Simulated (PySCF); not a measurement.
**C4H4F2O: a tour of settings**

Aim: see how C4H4F2O (`COC1=C(F)[C@@H]1F`) answers to the choice of functional, basis, grid and SCF options.

Programs: PySCF 2.14.0, with density-fitted response routines of our own. Each step states its level of theory. These are calculated values for one molecule, in the gas phase or a continuum, unless marked as measured. Atoms are numbered from 0 throughout.

## Step 1: Starting geometry

11 atoms, charge 0, multiplicity 1; geometry from: GFN2-xTB.

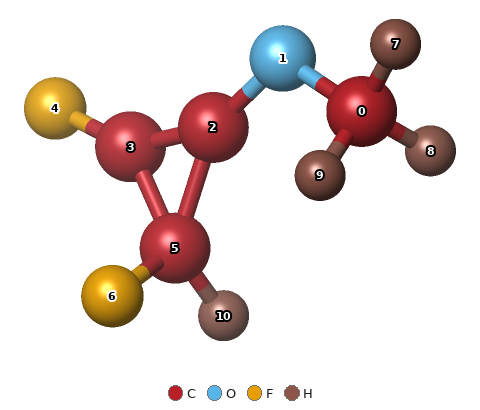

The starting geometry (carbon red, oxygen blue, fluorine amber, hydrogen brown), atoms numbered.

## Step 2: Shielding tensors: PBE0/pcSseg-1

What the job is given:

```
{"job": {"kind": "nmr", "xc": "PBE0", "basis": "pcSseg-1"}, "charge": 0, "multiplicity": 1}
C      1.817790    -0.149596    -0.284412
O      0.912470     0.940806    -0.157059
C     -0.361614     0.616595    -0.083526
C     -1.625620     0.930945     0.019831
F     -2.570610     1.852672     0.104923
C     -1.343662    -0.515240    -0.004898
F     -1.414147    -1.236573     1.180342
H      2.804595     0.250750    -0.062343
H      1.802291    -0.544925    -1.303663
H      1.573902    -0.947896     0.419586
H     -1.589971    -1.194867    -0.814824
```

Level: GIAO PBE0/pcSseg-1 NMR shielding, non-relativistic, gas phase.

Launch:

```console
$ OMP_NUM_THREADS=1 python probes_run.py task.json out
```

The driver reads the jobs from task.json and runs them one after another.

The program printed:

```text
coarse grid: 10088 points
cycle   1  E = -428.9787282382  dE =  1.271e+00  |g| = 7.023e-01  |ddm| = 3.050e+00
cycle   2  E = -428.8677763049  dE =  1.110e-01  |g| = 1.094e+00  |ddm| = 1.190e+00
cycle   3  E = -429.0573957639  dE = -1.896e-01  |g| = 1.016e-01  |ddm| = 8.057e-01
cycle   4  E = -429.0588878924  dE = -1.492e-03  |g| = 5.716e-02  |ddm| = 1.173e-01
cycle   5  E = -429.0595282189  dE = -6.403e-04  |g| = 1.573e-02  |ddm| = 5.627e-02
cycle   6  E = -429.0595801393  dE = -5.192e-05  |g| = 3.618e-03  |ddm| = 1.633e-02
cycle   7  E = -429.0595827705  dE = -2.631e-06  |g| = 9.379e-04  |ddm| = 3.144e-03
final grid: 100736 points
cycle   8  E = -429.1248252008  dE = -2.605e-05  |g| = 1.090e-02  |ddm| = 2.579e-02
cycle   9  E = -429.1247955526  dE =  2.965e-05  |g| = 1.716e-02  |ddm| = 1.598e-02
cycle  10  E = -429.1248462685  dE = -5.072e-05  |g| = 1.449e-03  |ddm| = 1.012e-02
cycle  11  E = -429.1248467291  dE = -4.606e-07  |g| = 4.063e-04  |ddm| = 1.426e-03
cycle  12  E = -429.1248467609  dE = -3.175e-08  |g| = 1.700e-04  |ddm| = 4.745e-04
cycle  13  E = -429.1248467667  dE = -5.843e-09  |g| = 2.944e-05  |ddm| = 1.482e-04
cycle  14  E = -429.1248467669  dE = -1.689e-10  |g| = 9.457e-06  |ddm| = 3.193e-05
converged SCF energy = -429.1248467669

GIAO shielding tensors (ppm)
atom      isotropic    diamagn.    paramagn.     s11        s22        s33       span
  0 C      126.785     245.613    -118.828     96.516     99.964    183.873     87.356
  1 O      260.733     393.665    -132.933    149.697    307.415    325.085    175.388
  2 C       70.899     253.689    -182.790     -6.075     98.582    120.189    126.264
  3 C       66.175     257.976    -191.801      0.216     77.349    120.960    120.744
  4 F      339.930     470.007    -130.078    219.008    341.498    459.284    240.277
  5 C      107.913     245.337    -137.424     65.803     85.106    172.830    107.028
  6 F      311.302     474.355    -163.053    235.932    276.971    421.003    185.072
  7 H       27.651      28.003      -0.353     23.931     25.597     33.424      9.494
  8 H       27.741      29.056      -1.315     24.433     25.357     33.431      8.998
  9 H       27.626      29.856      -2.230     24.104     26.606     32.166      8.063
 10 H       26.327      29.307      -2.981     21.252     26.455     31.273     10.022
```

Run time: 9.8 s. Hardware: 1 thread of Arm Neoverse V2, shared host; peak memory 0.66 GiB.

Shifts follow as δ = σ(reference) − σ, with reference shieldings (ppm) from runs at the same level and on the same kind of geometry: ¹H TMS 31.72, ¹³C TMS 186.9, ¹⁹F CFCl3 170.9, ¹⁷O H2O 336.1. The references are single molecules in the gas phase, so shifts against H2O, NH3, PH3, H3PO4 or CFCl3 are not on the usual liquid scales and can be off by tens of ppm. Atoms listed in one row are averaged.

```csv
atoms,environment,σ (ppm),δ (ppm),δ scaled to CDCl3
C3,β carbon of an enol-ether or enamine type C=C bonded to F,66.2,120.8,115.9
C2,alkene carbon bearing oxygen,70.9,116.0,111.3
C5,three-membered-ring carbon bearing a halogen,107.9,79.0,75.2
C0,methyl carbon bonded to O,126.8,60.1,56.8
H10,hydrogen on a three-membered-ring carbon bearing a halogen,26.33,5.39,5.19
"H7, H8, H9",hydrogen on a methyl carbon bonded to O,27.67,4.04,3.92
O1,ether oxygen,260.7,75.3,–
F6,fluorine on an sp3 carbon,311.3,-140.4,–
F4,vinylic fluorine,339.9,-169.0,–
```

The scaled column applies a straight-line fit of computed shieldings to shifts measured in CDCl3; 19F shifts take a fit of their own (root-mean-square error 0.16 ppm for H, 1.9 ppm for C).

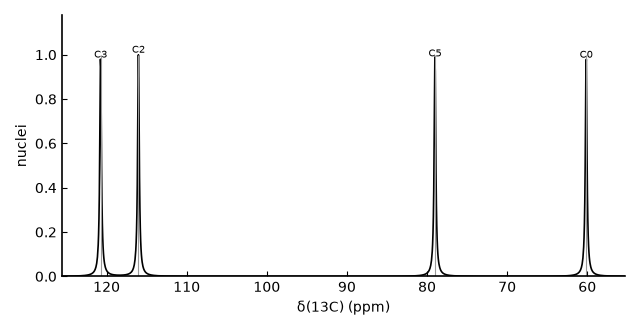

¹³C lines at the computed shifts, without couplings. Lines are broadened to a width of 0.24 ppm (Lorentzian).

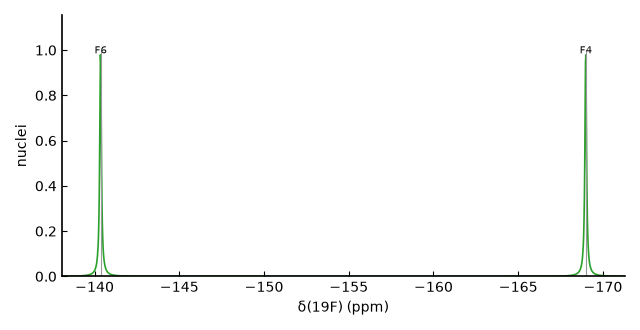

¹⁹F lines at the computed shifts, without couplings. Lines are broadened to a width of 0.11 ppm (Lorentzian).

Charges from the same density, by scheme (e):

```csv
atoms,Mulliken,IAO,Hirshfeld,ESP fit
C0,-0.04,-0.21,-0.02,-0.12
O1,-0.44,-0.30,-0.09,-0.24
C2,0.13,0.14,0.05,0.14
C3,0.24,0.21,0.04,0.05
F4,-0.23,-0.22,-0.06,-0.11
C5,0.17,0.12,0.03,0.14
F6,-0.33,-0.35,-0.15,-0.25
```

Mulliken charges:

```csv
atom,value (e)
C0,-0.04
O1,-0.44
C2,0.13
C3,0.24
F4,-0.23
C5,0.17
F6,-0.33
H7,0.13
H8,0.12
H9,0.13
H10,0.10
```

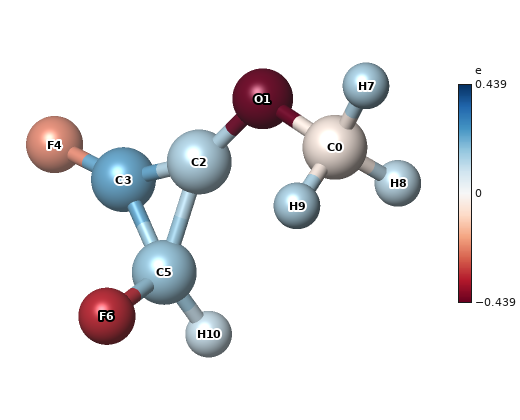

Mulliken charges, as colours on the atoms.

Mayer bond orders: C0–O1 0.87, O1–C2 1.06, C2–C3 1.66, C3–F4 1.02, C3–C5 1.01, C5–F6 0.89, C5–C2 0.90.

Ring of atoms C2, C3, C5: NICS(0) -36.0, NICS(1) -6.9, NICS(1)zz -9.8 ppm (means of both faces; NICS(1) differs between them: -4.9 and -9.0).

The two faces differ (NICS(1)zz -4.9 and -14.7 ppm, in the same order).

## Step 3: TDDFT and polarisability: PBE0/def2-SVPD

Settings changed since step 2:

```diff
@@ -1,2 +1,2 @@
-{"job": {"kind": "nmr", "xc": "PBE0", "basis": "pcSseg-1"}, "charge": 0, "multiplicity": 1}
+{"job": {"kind": "uv", "xc": "PBE0", "basis": "def2-SVPD", "nstates": 6, "ntriplets": 2}, "charge": 0, "multiplicity": 1}
 C      1.817790    -0.149596    -0.284412
```

Method: TDDFT PBE0/def2-SVPD, vertical, gas phase, core orbitals frozen in the response.

The program printed:

```text
coarse grid: 10088 points
cycle   1  E = -428.7363920372  dE =  1.214e+00  |g| = 6.417e-01  |ddm| = 4.881e+00
cycle   2  E = -428.6332814174  dE =  1.031e-01  |g| = 1.011e+00  |ddm| = 1.605e+00
cycle   3  E = -428.8075951006  dE = -1.743e-01  |g| = 9.136e-02  |ddm| = 9.855e-01
cycle   4  E = -428.8087710647  dE = -1.176e-03  |g| = 5.213e-02  |ddm| = 1.910e-01
cycle   5  E = -428.8093408931  dE = -5.698e-04  |g| = 1.345e-02  |ddm| = 7.676e-02
cycle   6  E = -428.8093807332  dE = -3.984e-05  |g| = 2.411e-03  |ddm| = 2.190e-02
cycle   7  E = -428.8093820905  dE = -1.357e-06  |g| = 4.721e-04  |ddm| = 5.141e-03
final grid: 100736 points
cycle   8  E = -428.8746305112  dE = -2.244e-05  |g| = 1.013e-02  |ddm| = 9.532e-02
cycle   9  E = -428.8746040208  dE =  2.649e-05  |g| = 1.589e-02  |ddm| = 2.707e-02
cycle  10  E = -428.8746499159  dE = -4.590e-05  |g| = 1.367e-03  |ddm| = 1.559e-02
cycle  11  E = -428.8746503434  dE = -4.275e-07  |g| = 3.620e-04  |ddm| = 2.180e-03
cycle  12  E = -428.8746503697  dE = -2.630e-08  |g| = 1.488e-04  |ddm| = 6.988e-04
cycle  13  E = -428.8746503744  dE = -4.687e-09  |g| = 2.711e-05  |ddm| = 1.975e-04
cycle  14  E = -428.8746503745  dE = -1.470e-10  |g| = 9.237e-06  |ddm| = 5.837e-05
converged SCF energy = -428.8746503745

Static polarisability (au): isotropic 52.302, principal 40.900 50.018 65.990

Singlet excitations
state   eV       nm        f      main configurations
  1   6.3534    195.1   0.02220   H->L 0.94
  2   7.2558    170.9   0.06489   H->L+1 0.59, H->L+2 0.28
  3   7.3737    168.1   0.05514   H->L+2 0.64, H->L+1 0.23
  4   7.7470    160.0   0.00844   H->L+3 0.86, H->L+4 0.09
  5   7.9969    155.0   0.03696   H-1->L 0.32, H-1->L+1 0.30, H->L+4 0.20
  6   8.0593    153.8   0.02726   H->L+4 0.67, H-1->L+1 0.17

Triplet excitations (Tamm-Dancoff, eV): 5.1204 6.0352
```

Run time: 18 s. Hardware: 1 thread of Arm Neoverse V2, shared host; peak memory 0.73 GiB.

The orbitals next to the gap, with their largest atomic shares:

```csv
orbital,eV,atoms
HOMO−3,-10.70,"O1 30 %, C0 22 %, C2 15 %"
HOMO−2,-9.71,"F6 26 %, C3 16 %, C5 14 %"
HOMO−1,-9.00,"F6 27 %, C5 25 %, O1 15 %"
HOMO,-7.43,"C3 27 %, O1 22 %, C2 19 %"
LUMO,0.24,"C3 20 %, C0 17 %, C2 16 %"
LUMO+1,0.77,"C3 29 %, C2 28 %, O1 13 %"
LUMO+2,0.96,"C0 21 %, O1 13 %, H8 13 %"
```

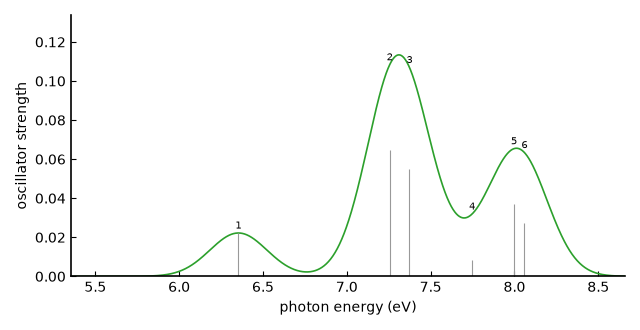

Absorption spectrum from the 6 singlet states computed; above the last one it falls off for lack of states. Lines are broadened to a width of 0.40 eV (Gaussian).

Further results of this job:

```csv
property,computed
dipole moment (D),3.13
polarisability (Å³),7.75
HOMO–LUMO gap (eV),7.68
−ε(HOMO) (eV),7.43
```

(Continued in part 2 of 2.)
